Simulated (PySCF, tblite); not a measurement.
# CH₄N−: protonation, part 2 of 4

tblite 0.8.0 and PySCF 2.14.0. Atoms count from 0. Earlier steps stand in the parts before.

## 8. Vibrational analysis with GFN2-xTB

What the job is given:

```
{"job": {"kind": "ir", "xc": "GFN2-xTB", "basis": "xTB"}, "charge": 0, "multiplicity": 1}
C     -0.675586     0.313253     0.107352
N      0.743736     0.047968     0.264920
H     -1.231199    -0.406598     0.707447
H     -1.037672     0.252682    -0.929442
H      1.287094     0.706934    -0.282840
H      0.965153    -0.883693    -0.070176
H     -0.886921     1.312650     0.486354
```

The program printed:

```text
mode    cm-1     km/mol
  1     346.2     40.73
  2     915.9    148.65
  3     949.6      4.07
  4    1104.9     13.57
  5    1162.0     38.04
  6    1293.9      0.92
  7    1418.9      2.67
  8    1496.6      6.86
  9    1500.0      0.60
 10    1573.2     26.50
 11    2866.0    107.45
 12    3012.6     37.50
 13    3014.8     32.47
 14    3386.4     10.89
 15    3416.7     12.47
ZPE 164.235  H(298)-E 175.561  G(298)-E 104.180 kJ/mol  S 239.41 J/(mol K)
```

Which atoms move in the most intense modes:

```csv
cm⁻¹,km/mol,atoms
346,40.7,"H5 31 %, H4 31 %, H6 12 %, H2 12 %"
916,148.7,"H5 30 %, H4 30 %, N1 14 %, H3 12 %"
1105,13.6,"C0 45 %, N1 37 %"
1162,38.0,"H3 26 %, C0 17 %, N1 14 %, H6 13 %"
1573,26.5,"H5 45 %, H4 45 %"
2866,107.5,H3 93 %
3013,37.5,"H6 56 %, H2 35 %"
3015,32.5,"H2 58 %, H6 37 %"
```

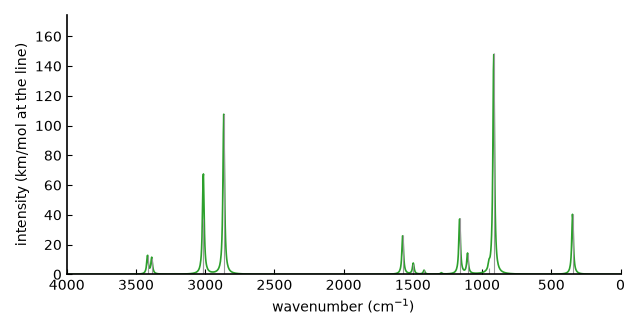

The infrared spectrum from these modes, unscaled. Lines are broadened to a width of 14 cm⁻¹ (Lorentzian).

## 9. Relaxing the molecule at PBE0-D3(BJ)/ma-def2-SVP

This step treats CH₅N, `CN`.

Settings changed since step 8:

```diff
@@ -1,2 +1,2 @@
-{"job": {"kind": "ir", "xc": "GFN2-xTB", "basis": "xTB"}, "charge": 0, "multiplicity": 1}
+{"job": {"xc": "PBE0", "basis": "ma-def2-SVP", "d3": "d3bj", "grid": 1, "kind": "geom"}, "charge": 0, "multiplicity": 1}
 C     -0.675586     0.313253     0.107352
```

The program printed:

```text
step   0  E = -95.67697222  max force = 0.011741
step   1  E = -95.67746897  max force = 0.002038
step   2  E = -95.67748124  max force = 0.000252
optimisation converged
```

Run time: 1.7 s. Hardware: 1 thread of Arm Neoverse V2, shared host.

Along the way:

```csv
step,energy from step 0 (eV),largest force component (eV/Å)
0,0.0000,0.6037
1,-0.0135,0.1048
2,-0.0139,0.0130
```

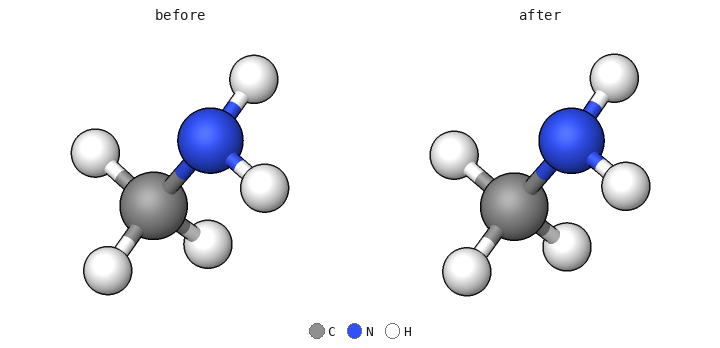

Before and after, at one scale.

Distances of close pairs at the start and the end, largest changes first:

```csv
bond,before (Å),after (Å),change (Å)
C0–H6,1.090,1.101,+0.012
C0–H2,1.089,1.101,+0.012
C0–H3,1.100,1.109,+0.009
C0–N1,1.452,1.447,-0.005
N1–H5,1.015,1.016,+0.002
N1–H4,1.015,1.016,+0.002
```

The next job starts from the end point, and lists it.

```csv
at the end point,value
point group (found at 0.08 Å tolerance),Cs
"rotational constants (GHz, main isotopes)","103.4, 23.012, 22.048"
dipole moment (D),1.39
```

## 10. Harmonic vibrations (CH₅N, CN): PBE0-D3(BJ)/ma-def2-SVP

What the job is given:

```
{"job": {"xc": "PBE0", "basis": "ma-def2-SVP", "d3": "d3bj", "grid": 2, "kind": "hessian"}, "charge": 0, "multiplicity": 1}
C     -0.671095     0.305514     0.104780
N      0.747133     0.055006     0.248602
H     -1.239390    -0.411247     0.718025
H     -1.066112     0.243829    -0.929885
H      1.304460     0.718680    -0.282075
H      1.000708    -0.876864    -0.067757
H     -0.912008     1.308631     0.490321
```

The program printed:

```text
coarse grid: 5248 points
cycle   1  E = -95.6460086854  dE = -3.181e-02  |g| = 3.026e-01  |ddm| = 2.322e+00
cycle   2  E = -95.6342952121  dE =  1.171e-02  |g| = 3.873e-01  |ddm| = 9.173e-01
cycle   3  E = -95.6687833411  dE = -3.449e-02  |g| = 3.010e-02  |ddm| = 4.651e-01
cycle   4  E = -95.6689557444  dE = -1.724e-04  |g| = 1.044e-02  |ddm| = 4.534e-02
cycle   5  E = -95.6689791641  dE = -2.342e-05  |g| = 2.914e-03  |ddm| = 1.077e-02
cycle   6  E = -95.6689811947  dE = -2.031e-06  |g| = 2.053e-04  |ddm| = 2.953e-03
final grid: 49064 points
cycle   7  E = -95.6774733817  dE = -8.860e-06  |g| = 5.966e-03  |ddm| = 2.003e-02
cycle   8  E = -95.6774685101  dE =  4.872e-06  |g| = 7.576e-03  |ddm| = 1.146e-02
cycle   9  E = -95.6774820689  dE = -1.356e-05  |g| = 4.822e-04  |ddm| = 6.752e-03
cycle  10  E = -95.6774821195  dE = -5.061e-08  |g| = 1.046e-04  |ddm| = 5.064e-04
cycle  11  E = -95.6774821219  dE = -2.370e-09  |g| = 1.154e-05  |ddm| = 9.205e-05
cycle  12  E = -95.6774821219  dE = -3.470e-11  |g| = 1.030e-06  |ddm| = 2.083e-05
converged SCF energy = -95.6774821219

mode    cm-1
  1     319.1
  2     796.6
  3     970.2
  4    1116.5
  5    1161.5
  6    1327.0
  7    1442.8
  8    1475.6
  9    1493.0
 10    1646.4
 11    2990.7
 12    3097.1
 13    3144.5
 14    3572.3
 15    3660.7
ZPE 168.756  H(298)-E 180.221  G(298)-E 108.586 kJ/mol  S 240.26 J/(mol K)
```

Run time: 15 s. Hardware: 1 thread of Arm Neoverse V2, shared host; peak memory 0.88 GiB.

Zero-point energy 168.76 kJ/mol (xTB gave 164.24).

## 11. Single point (CH₅N, CN): M06-2X/ma-def2-TZVP

Geometry: PBE0-D3(BJ)/ma-def2-SVP.

Settings changed since step 10:

```diff
@@ -1,2 +1,2 @@
-{"job": {"xc": "PBE0", "basis": "ma-def2-SVP", "d3": "d3bj", "grid": 2, "kind": "hessian"}, "charge": 0, "multiplicity": 1}
+{"job": {"kind": "sp", "xc": "M06-2X", "basis": "ma-def2-TZVP", "grid": 3}, "charge": 0, "multiplicity": 1}
 C     -0.671095     0.305514     0.104780
```

The program printed:

```text
coarse grid: 22664 points
cycle   1  E = -95.8257582479  dE =  2.873e-02  |g| = 2.672e-01  |ddm| = 1.567e+00
cycle   2  E = -95.8301608495  dE = -4.403e-03  |g| = 2.477e-01  |ddm| = 5.265e-01
cycle   3  E = -95.8426006658  dE = -1.244e-02  |g| = 3.299e-02  |ddm| = 2.288e-01
cycle   4  E = -95.8428107285  dE = -2.101e-04  |g| = 7.142e-03  |ddm| = 2.750e-02
cycle   5  E = -95.8428214977  dE = -1.077e-05  |g| = 2.536e-03  |ddm| = 6.251e-03
cycle   6  E = -95.8428230761  dE = -1.578e-06  |g| = 5.218e-04  |ddm| = 1.828e-03
final grid: 77064 points
cycle   7  E = -95.8431594396  dE = -3.102e-06  |g| = 5.284e-04  |ddm| = 5.546e-03
cycle   8  E = -95.8431594934  dE = -5.379e-08  |g| = 3.680e-04  |ddm| = 7.191e-04
cycle   9  E = -95.8431595178  dE = -2.438e-08  |g| = 1.130e-04  |ddm| = 2.795e-04
cycle  10  E = -95.8431595209  dE = -3.084e-09  |g| = 2.120e-05  |ddm| = 1.115e-04
converged SCF energy = -95.8431595209
```

Run time: 2.8 s. Hardware: 1 thread of Arm Neoverse V2, shared host.

## 12. Geometry optimisation with GFN2-xTB

This step treats CH₅N, `[CH2-][NH3+]`.

What the job is given:

```
{"job": {"kind": "relax", "xc": "GFN2-xTB", "basis": "xTB"}, "charge": 0, "multiplicity": 1}
C     -0.683600     0.309300     0.105700
N      0.719300    -0.023800     0.217900
H     -1.275300    -0.281600     0.848200
H     -1.107900     0.102300    -0.927800
H      1.318000     0.743700    -0.017700
H      1.041200    -0.841700    -0.314200
H      0.772600    -0.134800     1.263400
```

The program printed:

```text
step      E/eV     max force
  0    -202.77226    2.944
  1    -202.92602    1.419
  2    -202.98181    0.899
  3    -203.02578    0.406
  4    -203.03534    0.297
  5    -203.04180    0.286
  6    -203.04957    0.272
  7    -203.05334    0.217
  8    -203.05723    0.190
  9    -203.06150    0.191
 10    -203.06593    0.235
 11    -203.06932    0.188
 12    -203.07144    0.131
 13    -203.07321    0.147
 14    -203.07527    0.174
 15    -203.07756    0.167
 16    -203.08022    0.167
 17    -203.08379    0.225
 18    -203.08847    0.287
 19    -203.09289    0.287
 20    -203.09601    0.226
 21    -203.09811    0.117
 22    -203.09941    0.135
 23    -203.10018    0.093
 24    -203.10061    0.060
 25    -203.10085    0.037
 26    -203.10097    0.034
 27    -203.10103    0.023
 28    -203.10105    0.015
 29    -203.10106    0.010
 30    -203.10107    0.008
```

Along the way:

```csv
step,energy from step 0 (eV),largest force (eV/Å)
0,0.0000,2.9443
1,-0.1538,1.4186
2,-0.2096,0.8994
3,-0.2535,0.4060
4,-0.2631,0.2970
5,-0.2695,0.2860
6,-0.2773,0.2720
7,-0.2811,0.2174
8,-0.2850,0.1898
9,-0.2892,0.1908
10,-0.2937,0.2355
11,-0.2971,0.1882
12,-0.2992,0.1315
13,-0.3010,0.1469
14,-0.3030,0.1738
15,-0.3053,0.1674
16,-0.3080,0.1671
17,-0.3115,0.2250
18,-0.3162,0.2874
19,-0.3206,0.2871
20,-0.3238,0.2262
21,-0.3259,0.1169
22,-0.3272,0.1345
23,-0.3279,0.0932
24,-0.3284,0.0602
25,-0.3286,0.0370
26,-0.3287,0.0344
27,-0.3288,0.0229
28,-0.3288,0.0154
29,-0.3288,0.0104
30,-0.3288,0.0075
```

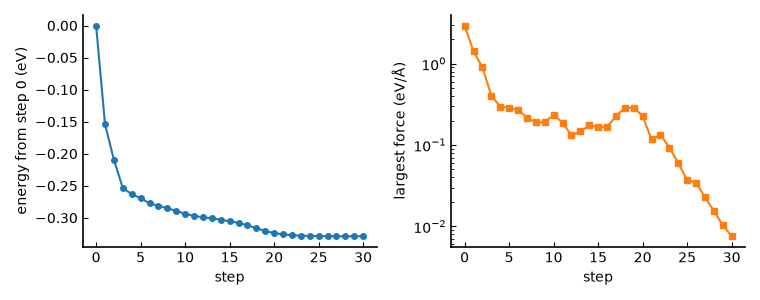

Energy and force, step by step.

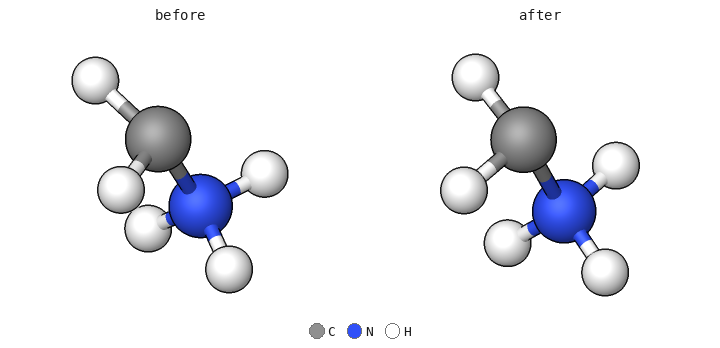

The geometry before (left) and after (right).

Distances of close pairs at the start and the end, largest changes first:

```csv
bond,before (Å),after (Å),change (Å)
C0–N1,1.446,1.548,+0.102
N1–H6,1.053,1.019,-0.033
C0–H3,1.136,1.109,-0.027
N1–H4,1.002,1.019,+0.018
C0–H2,1.118,1.109,-0.009
N1–H5,1.027,1.037,+0.009
```

The final coordinates are the input of the step that follows.

## 13. Vibrational analysis with GFN2-xTB

What the job is given:

```
{"job": {"kind": "ir", "xc": "GFN2-xTB", "basis": "xTB"}, "charge": 0, "multiplicity": 1}
C     -0.778106     0.373029     0.197413
N      0.713468    -0.035422     0.274299
H     -1.311327    -0.483769     0.657113
H     -1.016498     0.305080    -0.883565
H      1.236627     0.703370    -0.193980
H      0.982365    -0.947061    -0.139667
H      0.957738    -0.041946     1.263818
```

The program printed:

```text
mode    cm-1     km/mol
  1     343.1     23.32
  2     684.1     23.09
  3     795.7     24.09
  4     824.0     65.71
  5    1200.1      5.12
  6    1237.3     45.25
  7    1258.5     38.48
  8    1485.1     31.81
  9    1488.5     51.96
 10    1517.2     24.26
 11    2776.2    186.01
 12    2777.9    334.79
 13    2941.3    107.38
 14    3343.6      5.65
 15    3355.3     11.04
ZPE 155.681  H(298)-E 167.432  G(298)-E 95.291 kJ/mol  S 241.96 J/(mol K)
```

The strongest bands and the atoms that carry them (share of the mass-weighted mode):

```csv
cm⁻¹,km/mol,atoms
824,65.7,"H5 49 %, N1 13 %"
1237,45.2,"H3 35 %, H2 35 %, C0 10 %"
1258,38.5,"H6 31 %, H4 31 %, H5 27 %"
1485,31.8,"H5 54 %, H4 23 %, H6 17 %"
1488,52.0,"H6 46 %, H4 39 %"
2776,186.0,"H3 72 %, H2 22 %"
2778,334.8,"H2 70 %, H3 21 %"
2941,107.4,H5 92 %
```

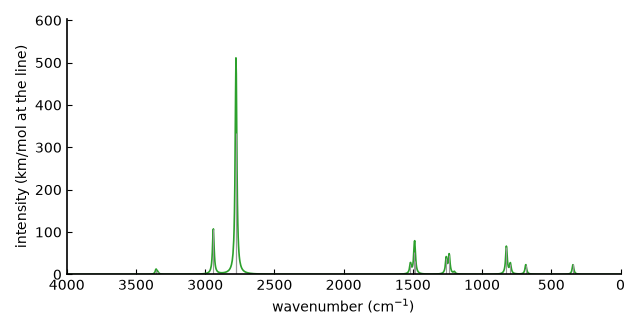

The infrared spectrum from these modes, unscaled. Lines are broadened to a width of 14 cm⁻¹ (Lorentzian).

## 14. Relaxing the molecule at PBE0-D3(BJ)/ma-def2-SVP

This step treats CH₅N, `[CH2-][NH3+]`.

Settings changed since step 13:

```diff
@@ -1,2 +1,2 @@
-{"job": {"kind": "ir", "xc": "GFN2-xTB", "basis": "xTB"}, "charge": 0, "multiplicity": 1}
+{"job": {"xc": "PBE0", "basis": "ma-def2-SVP", "d3": "d3bj", "grid": 1, "kind": "geom"}, "charge": 0, "multiplicity": 1}
 C     -0.778106     0.373029     0.197413
```

The program printed:

```text
step   0  E = -95.56980842  max force = 0.017973
step   1  E = -95.57072659  max force = 0.007459
step   2  E = -95.57090442  max force = 0.001551
step   3  E = -95.57094206  max force = 0.000793
step   4  E = -95.57095180  max force = 0.000405
optimisation converged
```

Wall time 2.9 s (1 thread of Arm Neoverse V2, shared host).

Along the way:

```csv
step,energy from step 0 (eV),largest force component (eV/Å)
0,0.0000,0.9242
1,-0.0250,0.3836
2,-0.0298,0.0798
3,-0.0308,0.0408
4,-0.0311,0.0208
```

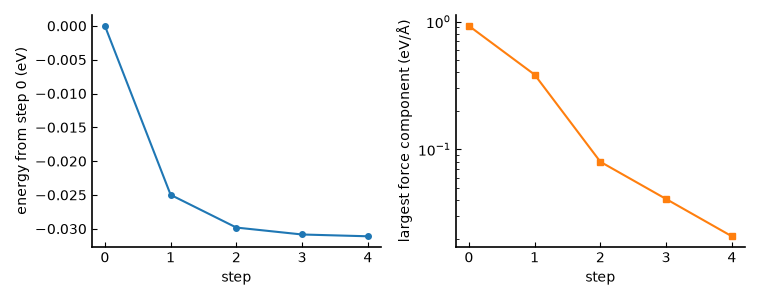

Energy and largest force along the relaxation.

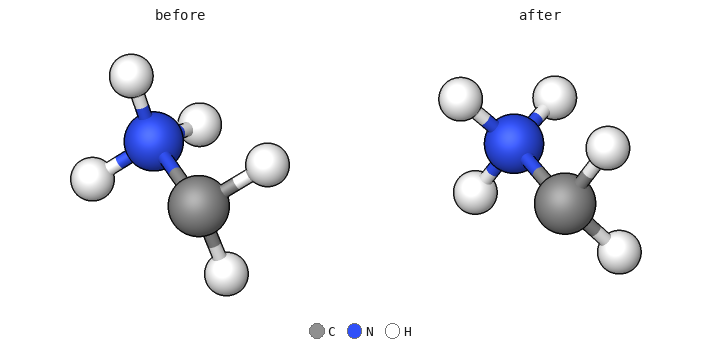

Before and after, at one scale.

Close pairs (by a distance rule), those that changed most:

```csv
bond,before (Å),after (Å),change (Å)
C0–N1,1.548,1.517,-0.031
N1–H5,1.037,1.042,+0.006
C0–H2,1.109,1.105,-0.004
C0–H3,1.109,1.105,-0.004
N1–H4,1.019,1.021,+0.002
N1–H6,1.019,1.021,+0.002
```

The end geometry stands in the next job.

```csv
at the end point,value
point group (found at 0.08 Å tolerance),Cs
"rotational constants (GHz, main isotopes)","104.0, 21.985, 21.060"
dipole moment (D),5.78
```

## 15. Harmonic vibrations (CH₅N, [CH2-][NH3+]): PBE0-D3(BJ)/ma-def2-SVP

What the job is given:

```
{"job": {"xc": "PBE0", "basis": "ma-def2-SVP", "d3": "d3bj", "grid": 2, "kind": "hessian"}, "charge": 0, "multiplicity": 1}
C     -0.795388     0.307315     0.136899
N      0.691232     0.010573     0.202877
H     -1.240869    -0.250781     0.979556
H     -1.140195    -0.161552    -0.802123
H      1.145053     0.479808    -0.582450
H      1.050237    -0.968048     0.202305
H      1.075872     0.455182     1.037669
```

The program printed:

```text
coarse grid: 5248 points
cycle   1  E = -95.5035045453  dE =  7.905e-02  |g| = 4.268e-01  |ddm| = 2.288e+00
cycle   2  E = -95.4114222397  dE =  9.208e-02  |g| = 6.640e-01  |ddm| = 2.048e+00
cycle   3  E = -95.5618941821  dE = -1.505e-01  |g| = 5.054e-02  |ddm| = 1.455e+00
cycle   4  E = -95.5626372122  dE = -7.430e-04  |g| = 1.194e-02  |ddm| = 8.315e-02
cycle   5  E = -95.5626921094  dE = -5.490e-05  |g| = 3.588e-03  |ddm| = 3.228e-02
cycle   6  E = -95.5626973478  dE = -5.238e-06  |g| = 1.869e-03  |ddm| = 9.316e-03
final grid: 49064 points
cycle   7  E = -95.5709463494  dE = -1.568e-05  |g| = 4.226e-03  |ddm| = 1.768e-02
cycle   8  E = -95.5709432832  dE =  3.066e-06  |g| = 5.587e-03  |ddm| = 1.182e-02
cycle   9  E = -95.5709515998  dE = -8.317e-06  |g| = 1.669e-04  |ddm| = 6.132e-03
cycle  10  E = -95.5709516149  dE = -1.502e-08  |g| = 5.252e-05  |ddm| = 5.315e-04
cycle  11  E = -95.5709516175  dE = -2.633e-09  |g| = 1.528e-05  |ddm| = 3.055e-04
cycle  12  E = -95.5709516176  dE = -1.518e-10  |g| = 8.634e-06  |ddm| = 6.562e-05
cycle  13  E = -95.5709516177  dE = -3.979e-11  |g| = 1.571e-06  |ddm| = 3.818e-05
converged SCF energy = -95.5709516177

mode    cm-1
  1     351.4
  2     743.3
  3     869.9
  4     908.1
  5    1100.1
  6    1299.8
  7    1422.2
  8    1462.9
  9    1614.9
 10    1620.3
 11    3040.2
 12    3126.6
 13    3132.4
 14    3523.1
 15    3593.1
ZPE 166.330  H(298)-E 177.884  G(298)-E 106.097 kJ/mol  S 240.77 J/(mol K)
```

It took 15 s on 1 thread of Arm Neoverse V2, shared host; peak memory 0.79 GiB.

Zero-point energy 166.33 kJ/mol (xTB gave 155.68).

(Continued in part 3 of 4.)
